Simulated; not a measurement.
# Band gap in an electric field: YI₃ bilayer, AB

Runs of a YI₃ bilayer, AB, by PBE; each point is a run of its own. Spin–orbit coupling is left out.

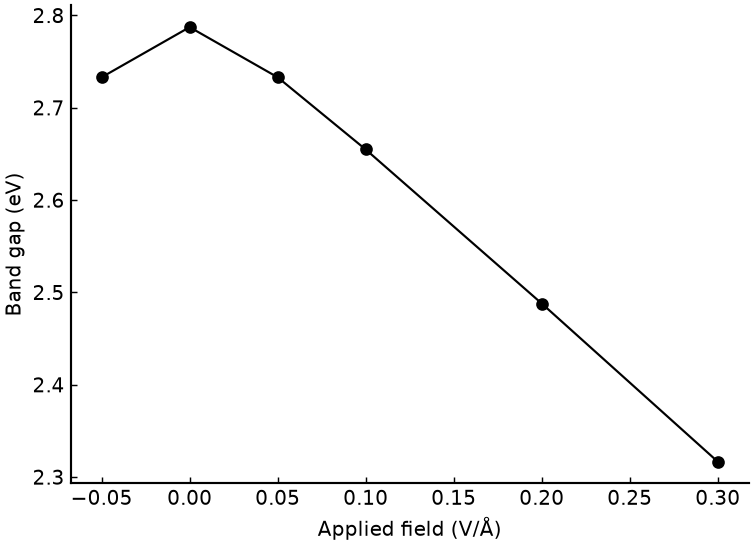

Without a field the gap is 2.79 eV; at 0.3 V/Å it is 2.32 eV.

Unless a measurement is named, the values are calculated.

Wall times in the study that this comes from, which may hold more runs than are used here (PBE-D3(BJ), YI3, 16 atoms, k-mesh 6×6×1, cutoff 420 eV), all on 4 threads of Intel Xeon Platinum 8259CL at 2.50GHz (Skylake/Cascade Lake), shared host:

| run | runs | wall time |
| --- | --- | --- |
| SCF, bands and DOS | 2 | 3.5 to 3.8 min each |
| SCF and bands | 4 | 2.9 min each |
